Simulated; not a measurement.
## Si3O2: single-point calculation

System: Si3O2 (P321, 5 atoms in the cell).
Method: DFT PBE, scalar-relativistic, plane waves, PAW, spin-polarised.

The structure was made by swapping elements on the sites of another compound; it need not be a known phase. It belongs to a series of runs on one base structure; here: anti-La2O3 type (P321, No. 150). Figures and captions count atoms from 1; the log counts them from 0 in places.

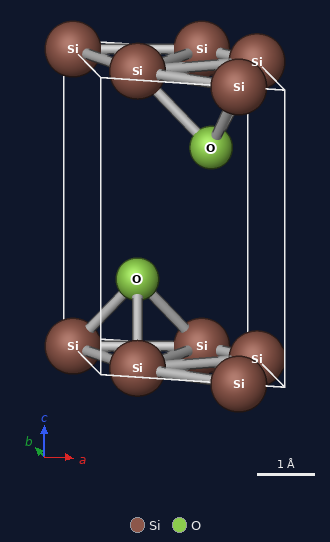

*The structure (ball-and-stick view of the cell of the calculation, seen slightly off an axis).*

### The input
```yaml
crystal:
  lattice:
    - [3.4676900063, 0.0, 0.0]
    - [-1.7338450032, 3.0031076379, 0.0]
    - [0.0, 0.0, 5.4000667831]
  atoms:
    - { symbol: Si, position: [0.25, 0.25, 0.0] }
    - { symbol: Si, position: [0.75, 0.0, 0.0] }
    - { symbol: Si, position: [0.0, 0.75, 0.0] }
    - { symbol: O, position: [0.3333333333, 0.6666666667, 0.25], spin: 1.0 }
    - { symbol: O, position: [0.6666666667, 0.3333333333, 0.75], spin: 1.0 }
basis:
  ecutwfc: 420
kpoints:
  mp_grid: { grid: [6, 6, 4] }
hamiltonian:
  xc: pbe
scf:
  occupations: { method: gaussian, width: 0.1 }
  lower_state_search: "off"
output:
  forces: true
  stress: true
  eigenvalues: true
  populations: true
magnetization:
  spin_polarized: true
```

Run as:
```bash
dft run input.yaml --threads 1 --pin off --max-ram 2560MiB --backend cpu --events-out ev --progress --plain --runs-dir out
```

### Output
```
Engine: dft, x86_64-unknown-linux-gnu
Pseudopotentials: kind: paw
Pseudopotential: Si, paw, valence charge 4, recommended cutoff 420 eV (normal), Si.paw
Pseudopotential: O, paw, valence charge 6, recommended cutoff 420 eV (normal), O.paw
Functional definition: PBE
  parameter kappa = 0.804
  parameter beta = 0.06672455060314922
  exchange = pbe_x(kappa = kappa, mu = beta*pi^2/3)
  correlation = pbe_c(beta = beta)
Crystal: 5 atoms, lattice volume = 56.235 Å³
Basis set: ecut = 420 eV, 1093 PW (Γ), exchange–correlation on 48×48×80 points (8 copies of the dense FFT grid, shifted against one another)
Bands: 18, of which v1, the nominal top of the filled ones, is band 12 counted from 1 (11 counted from 0)
Symmetry: 6 space group operations
Space group: P321 (ITA 150), of the structure as read, at distance tolerance 3.8e-5 Å
Magnetic group: BNS 150.25 (UNI 1255), of the structure as read, at distance tolerance 3.8e-5 Å
k-points: 24 of 144 (time reversal used)
Non-local potential: Si, projectors of the file, l = 0: 2, l = 1: 2, l = 2: 2
Non-local potential: O, projectors of the file, l = 0: 2, l = 1: 2, l = 2: 1
PAW form: soft (Blöchl's): semilocal exchange-correlation on the pseudo side does not see the compensation charge
PAW one-centre angular grid: Si, 110 points (default); XC on 64 Gauss nodes
PAW one-centre angular grid: O, 110 points (default); XC on 64 Gauss nodes
Initial density: superposition of atomic densities (chi_scale 0.1, normalization cell, long waves kept (reshape's long-wave potential 0.50 eV rms))
Starting moments: Σ|m| = 2 μB on 2 of 5 sites
Initial wavefunctions: pseudopotential atomic-orbital guess
Functional: x = pbe(κ = 0.804, μ = 0.2195149727645171), c = pbe(β = 0.06672455060314922)
SCF iter   1: F=—  HF=-3017.978045 eV  |F-HF|=—  |Δ(HF+E_count)|=         —  Δρ=1.43e-1 (↑1.43e-1 ↓1.04e-1)  dr2=5.85e1  dr2_m=6.83e-1  M=0.512 μB ∫|m|=0.820 μB  β_m=0.30  ethr=3.10e-3  ⟨swp⟩=11.2  Hψ=8179  notcnv=0
preconditioner: auto → Kerker (q_TF=auto, 2.367 Å⁻¹)  [metal: Δε(μ)=0.047 eV  Ē_g=13.327 eV  σ=0.100 eV  W_gap=0.26  n_scr=10 (ndim 8)  ℏωp=24.3 eV  f_vac=0.030  D(μ)=2.73/eV (n_scr^D=22)]
spin=Collinear: Kerker preconditioning applied to the charge; magnetization (m = ρ↑ − ρ↓) channel mixes plain (no charge-response kernel on spin).
SCF iter   2: F=—  HF=-3010.071713 eV  |F-HF|=—  |Δ(HF+E_count)|=    7.91e0  Δρ=6.74e-2 (↑6.41e-2 ↓6.74e-2)  dr2=1.45e1  dr2_m=4.30e-1  M=0.376 μB ∫|m|=0.673 μB  β_m=0.30  ethr=3.10e-3  ⟨swp⟩=4.5  Hψ=2737  notcnv=0  defer=57
SCF iter   3: F=—  HF=-3007.124379 eV  |F-HF|=—  |Δ(HF+E_count)|=    2.95e0  Δρ=4.61e-2 (↑3.20e-2 ↓4.61e-2)  dr2=4.61e0  dr2_m=2.92e-1  M=0.351 μB ∫|m|=0.534 μB  β_m=0.30  ethr=3.10e-3  ⟨swp⟩=3.6  Hψ=2220  notcnv=0  defer=64
SCF iter   4: F=—  HF=-3005.814275 eV  |F-HF|=—  |Δ(HF+E_count)|=    1.31e0  Δρ=2.61e-2 (↑2.01e-2 ↓2.61e-2)  dr2=1.01e0  dr2_m=1.98e-1  M=0.335 μB ∫|m|=0.461 μB  β_m=0.30  ethr=3.10e-3  ⟨swp⟩=5.4  Hψ=2485  notcnv=0  defer=64
SCF iter   5: F=—  HF=-3005.595820 eV  |F-HF|=—  |Δ(HF+E_count)|=   2.18e-1  Δρ=2.15e-2 (↑2.15e-2 ↓1.51e-2)  dr2=2.55e-1  dr2_m=1.52e-1  M=0.215 μB ∫|m|=0.349 μB  β_m=0.30  ethr=3.10e-3  ⟨swp⟩=2.9  Hψ=1797  notcnv=0  defer=66
SCF iter   6: F=—  HF=-3005.587864 eV  |F-HF|=—  |Δ(HF+E_count)|=   7.96e-3  Δρ=1.68e-2 (↑1.68e-2 ↓1.42e-2)  dr2=6.34e-2  dr2_m=1.10e-1  M=0.134 μB ∫|m|=0.272 μB  β_m=0.30  ethr=1.06e-3  ⟨swp⟩=3.3  Hψ=1453  notcnv=0  defer=66
SCF iter   7: F=—  HF=-3005.644736 eV  |F-HF|=—  |Δ(HF+E_count)|=   5.69e-2  Δρ=1.61e-2 (↑8.29e-3 ↓1.61e-2)  dr2=4.84e-2  dr2_m=7.20e-2  M=0.105 μB ∫|m|=0.221 μB  β_m=0.30  ethr=2.64e-4  ⟨swp⟩=2.5  Hψ=1589  notcnv=0  defer=66
SCF iter   8: F=—  HF=-3005.651498 eV  |F-HF|=—  |Δ(HF+E_count)|=   6.76e-3  Δρ=1.02e-2 (↑8.65e-3 ↓1.02e-2)  dr2=3.63e-3  dr2_m=4.45e-2  M=0.089 μB ∫|m|=0.187 μB  β_m=0.30  ethr=2.02e-4  ⟨swp⟩=1.7  Hψ=1192  notcnv=0  defer=66
Mixer restart at iter 8: flushing history
spin-set hold released at iteration 8 (site moments contracting): the magnetisation degrees of freedom join the quasi-Newton model from the next iteration; the mixer history was flushed
SCF iter   9: F=—  HF=-3005.660815 eV  |F-HF|=—  |Δ(HF+E_count)|=   9.32e-3  Δρ=7.74e-3 (↑7.33e-3 ↓7.74e-3)  dr2=1.61e-3  dr2_m=2.87e-2  M=0.071 μB ∫|m|=0.155 μB  β_m=0.58  ethr=1.51e-5  ⟨swp⟩=2.0  Hψ=1282  notcnv=0  defer=66
SCF iter  10: F=—  HF=-3005.678392 eV  |F-HF|=—  |Δ(HF+E_count)|=   1.76e-2  Δρ=2.47e-3 (↑6.47e-4 ↓2.47e-3)  dr2=1.97e-3  dr2_m=1.16e-3  M=0.016 μB ∫|m|=0.041 μB  β_m=0.57  ethr=6.69e-6  ⟨swp⟩=3.5  Hψ=2084  notcnv=0  defer=66
SCF iter  11: F=—  HF=-3005.678903 eV  |F-HF|=—  |Δ(HF+E_count)|=   5.11e-4  Δρ=4.39e-4 (↑3.48e-4 ↓4.39e-4)  dr2=3.76e-5  dr2_m=6.75e-5  M=0.003 μB ∫|m|=0.012 μB  β_m=0.78  ethr=6.69e-6  ⟨swp⟩=1.6  Hψ=1246  notcnv=0  defer=66
SCF iter  12: F=—  HF=-3005.679118 eV  |F-HF|=—  |Δ(HF+E_count)|=   2.15e-4  Δρ=1.35e-4 (↑9.68e-5 ↓1.35e-4)  dr2=6.70e-6  dr2_m=6.03e-6  M=0.001 μB ∫|m|=0.004 μB  β_m=0.89  ethr=1.57e-7  ⟨swp⟩=3.2  Hψ=1828  notcnv=0  defer=66
SCF iter  13: F=—  HF=-3005.679140 eV  |F-HF|=—  |Δ(HF+E_count)|=   2.24e-5  Δρ=2.65e-5 (↑2.65e-5 ↓2.32e-5)  dr2=1.48e-6  dr2_m=1.91e-7  M=0.000 μB ∫|m|=0.001 μB  β_m=0.95  ethr=2.79e-8  ⟨swp⟩=3.3  Hψ=1801  notcnv=0  defer=66
SCF iter  14: F=—  HF=-3005.679142 eV  |F-HF|=—  |Δ(HF+E_count)|=   1.61e-6  Δρ=8.85e-6 (↑6.02e-6 ↓8.85e-6)  dr2=3.00e-7  dr2_m=1.21e-8  M=-0.000 μB ∫|m|=0.000 μB  β_m=0.97  ethr=6.16e-9  ⟨swp⟩=2.3  Hψ=1386  notcnv=0  defer=67
iter 15 did not close the SCF: its close was put off for a magnetic moment that had not settled (scf_convergence_deferred on its scf_iter line)
SCF iter  15: F=-3005.679142 eV  HF=-3005.679142 eV  |F-HF|=2.23e-9  |Δ(HF+E_count)|=   1.18e-7  Δρ=2.77e-6 (↑2.76e-6 ↓2.77e-6)  dr2=3.58e-8  dr2_m=1.54e-9  M=-0.000 μB ∫|m|=0.000 μB  β_m=0.99  ethr=4.17e-10  ⟨swp⟩=14.5  Hψ=6412  notcnv=0
iter 16 did not close the SCF: its close was put off for a magnetic moment that had not settled (scf_convergence_deferred on its scf_iter line)
SCF iter  16: F=-3005.679142 eV  HF=-3005.679142 eV  |F-HF|=1.25e-9  |Δ(HF+E_count)|=   1.11e-8  Δρ=1.01e-6 (↑1.01e-6 ↓9.01e-7)  dr2=1.83e-9  dr2_m=3.14e-10  M=-0.000 μB ∫|m|=0.000 μB  β_m=0.99  ethr=1.49e-10  ⟨swp⟩=3.1  Hψ=3084  notcnv=0
SCF iter  17: F=-3005.679142 eV  HF=-3005.679142 eV  |F-HF|=8.28e-11  |Δ(HF+E_count)|=   2.23e-9  Δρ=2.30e-7 (↑1.91e-7 ↓2.30e-7)  dr2=7.98e-11  dr2_m=1.47e-11  M=0.000 μB ∫|m|=0.000 μB  ethr=7.63e-12  ⟨swp⟩=1.4  Hψ=2855  notcnv=0
WARN: the starting moments were not kept: the SCF closed with an absolute magnetisation of 5.0e-6 μB, where they sum to 2 μB in size (2 sites). That is at most 0.1 of that sum. Measured as dr2_m measures the in/out step, that magnetisation stands 4.6e-12 eV from none, at or under the dr2_threshold of 1.0e-7 eV: it is no larger than a step whose dr2_m would equal this threshold. The system may hold no moment; this SCF shows only that its start led to no more than that. To try another start: raise the starting moments (crystal.atoms[].spin, magnetization.per_species, magnetization.initial_magnetization, or on a non-collinear deck that types none of these the spinor_matrix: blocks that start its atoms; where the total moment is fixed, keep their sum and leave initial_magnetization as it is; typed ones take the place of any that the run laid by itself, positive ones on a crystal's lanthanoids without a Hubbard term where scf.initial_density.shell_occupations: [] is typed) or, if the notice of its spin-set hold's release reads "site moments contracting" or "site moments show no strong build", lengthen the hold (scf.mixing.spin_hold: { on: { confirm: 4 } }). Each may lead to a state that holds a moment. A second SCF, from the converged charge density, with the starting moments and any scf.initial_density.shell_occupations laid on it anew, would have followed, and was not run: the deck does not ask for one (magnetization.retry_lost_moments is false, the default). To let it run, set magnetization.retry_lost_moments: true and run the deck again, where that key's refused combinations let it; where memory then withholds it, that run's warning says so.
SCF 1 converged in 17 iterations: F = -3005.679142 eV  dr2 = 7.98e-11
  greatest PAW one-centre occupation: 0.882 electrons in one spin orbital (limit 2), on the O atom at site 4 (counted from 0), in its partial waves of l = 0
```

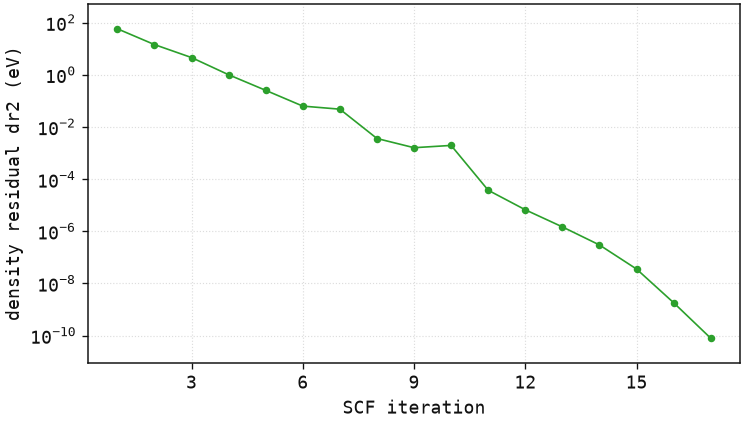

*Convergence of the self-consistent field: density residual dr2 against the SCF iteration.*

The residual falls almost steadily, with no more than small rises.

```
SCF converged after 17 iterations
Magnetization: 0.0000 μB (12.0000 up, 12.0000 down)
Absolute magnetization: 0.0000 μB (∫|ρ↑−ρ↓|, with the PAW one-centre terms)
Spin contamination: 0.0000 ħ² per cell (⟨S²⟩ above its minimum at these occupations)
Per-site moments (μB) at R_I (Å): [(-9.826883943325603e-8, 0.6193909503174133), (-9.826883942151213e-8, 0.6193909503174133), (-9.826883942675855e-8, 0.6193909503174133), (4.439698632602692e-7, 0.7800692967818756), (4.4396986328121537e-7, 0.7800692967818758)]
Free energy (F): -3005.679142 eV
Harris-Foulkes:  -3005.679142 eV  (|F-HF|=8.28e-11)
Internal energy: -3005.674977 eV  (E = F + TS)
E sigma→0 (E₀):  -3005.677060 eV
Entropy (-TS):   -0.004165 eV (-0.833 meV/atom)
Fermi energy:    8.370345 eV
--- Per-component energies (eV) ---
  E_band       = 1.823786
  E_kinetic    = 541.120262
  E_local      = -1208.380393  (includes V_loc(G=0)·N_el)
  E_nonlocal   = 212.102777
  E_hartree    = 449.902421
  E_xc         = -337.299950
  E_vxc        = -358.674991  (∫ρ·V_xc dr)
  E_paw        = -1861.156617  (= ΣΔE_a)
  E_vpaw       = -84.153335  (= ΣTr[D̂ρ^β])
  E_aug_tail   = 0.004784  (compensation charges beyond the density's cutoff)
  E_ewald      = -801.968262
  E_smearing   = -0.004165  (= −TS)
  E_closure    = -0.000000  (closes the sum)
  Σ components = -3005.679142   (vs F -3005.679142, Δ=0.00e0)
--- Forces (eV/Å), atoms counted from 1 ---
  atom   1  Si    32.96320693    57.09394918    -0.00000000
  atom   2  Si   -65.92641386    -0.00000000     0.00000000
  atom   3  Si    32.96320693   -57.09394918     0.00000000
  atom   4  O     -0.00000000     0.00000000     1.19138119
  atom   5  O      0.00000000     0.00000000    -1.19138119
  max |Σ_I F_I| component: 7.16e-15 eV/Å
--- Stress (GPa, compression-positive) ---
      296.007821      -0.000000      -0.000000
       -0.000000     296.007821       0.000000
       -0.000000       0.000000       9.625259
  P = ⅓ Tr σ = 200.5470 GPa (2005.470 kbar)
--- Band table (eV; the first three rows and the last of 48) ---
  k-point 0 ↑: bands = ["-13.3287", "-11.3287", "-5.1689", "1.1044", "1.7307", "1.7307", "3.4077", "3.5309", "3.5949", "3.5949", "7.0026", "7.0026", "7.3471", "10.8168", "12.6392", "12.6392", "13.7237", "17.2673"]
  k-point 1 ↑: bands = ["-13.3094", "-11.3664", "-5.1333", "1.2069", "1.7331", "1.7439", "3.1005", "3.5383", "3.5709", "3.6049", "6.9656", "7.0173", "7.7628", "10.7413", "12.5905", "12.6391", "13.8551", "17.0994"]
  k-point 2 ↑: bands = ["-13.2894", "-11.4044", "-5.0978", "1.3397", "1.7465", "1.7465", "2.7861", "3.5513", "3.5807", "3.5807", "6.9805", "6.9805", "8.1871", "10.6441", "12.5906", "12.5906", "14.0814", "15.8853"]
  k-point 23 ↓: bands = ["-11.6279", "-11.6279", "-5.8815", "-2.1709", "-2.1709", "1.0155", "3.3490", "3.3490", "3.7936", "7.3439", "7.3439", "8.1879", "10.5223", "10.8824", "10.8824", "17.0975", "17.3503", "17.3503"]
--- Löwdin populations: 5 sites ---
  site symbol       q [e]    m [muB]
     0     Si      3.2228     0.0000
     1     Si      3.2228     0.0000
     2     Si      3.2228     0.0000
     3      O      6.6987     0.0000
     4      O      6.6987     0.0000
  spilling = 0.038929 (of n_electrons = 24.000000)
```

### File populations.tsv
```
# site	symbol	l	j	q_up	q_dn
# orbitals = lowdin
# n_electrons = 24.000000
# spilling = 0.038929
0	Si	0_3S	-	0.353847	0.353847
0	Si	1_3P	-	1.257533	1.257533
1	Si	0_3S	-	0.353847	0.353847
1	Si	1_3P	-	1.257533	1.257533
2	Si	0_3S	-	0.353847	0.353847
2	Si	1_3P	-	1.257533	1.257533
3	O	0_2S	-	0.914289	0.914289
3	O	1_2P	-	2.435069	2.435068
4	O	0_2S	-	0.914289	0.914289
4	O	1_2P	-	2.435069	2.435068
```

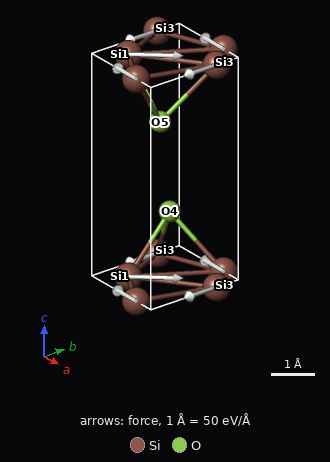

*Forces on the atoms as white arrows (ball-and-stick view of the cell of the calculation, seen slightly off an axis; atoms are numbered from 1 in the order of the input); the smallest are left out.*

The largest act on all 3 Si atoms (65.93 eV/Å). The geometry is not a stationary point of this energy.

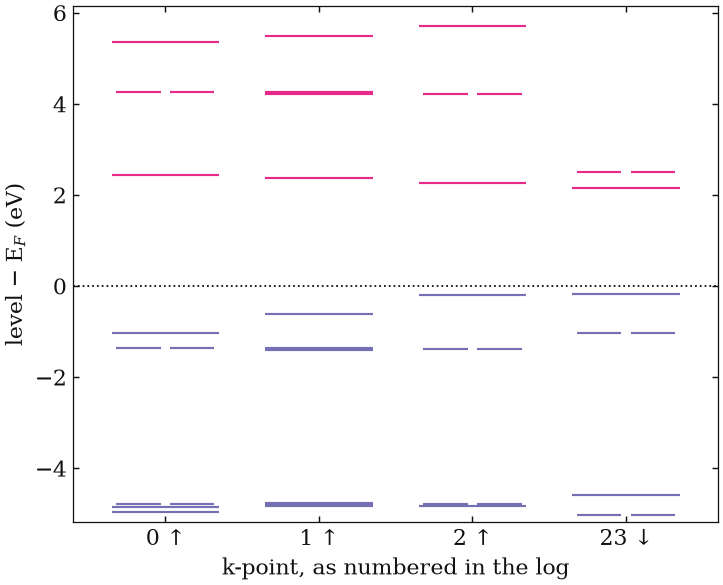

*Kohn–Sham levels near the Fermi level (dotted) at the few k-points that the log prints; levels within 0.02 eV of each other stand side by side.*

The system is metallic on the full mesh.

### Results in brief

```tsv
quantity	value
outcome	converged
space group (tolerance 0.01 Å)	P321 (150)
electrons treated	24
free energy	−3005.6791 eV
Fermi energy	8.370 eV
gap on the k-point mesh	none (metallic)
net moment of the cell	0.00 μB
integrated absolute moment	0.00 μB
pressure	200.55 GPa
largest force (length of the vector)	65.926 eV/Å
hardware	1 thread of Intel Xeon @ 2.50GHz (Skylake/Cascade Lake), 192 GiB of memory available, shared host
wall time	15 s
peak memory	0.36 GiB
```

### Notes

Warnings of the run: some starting moments were not kept.
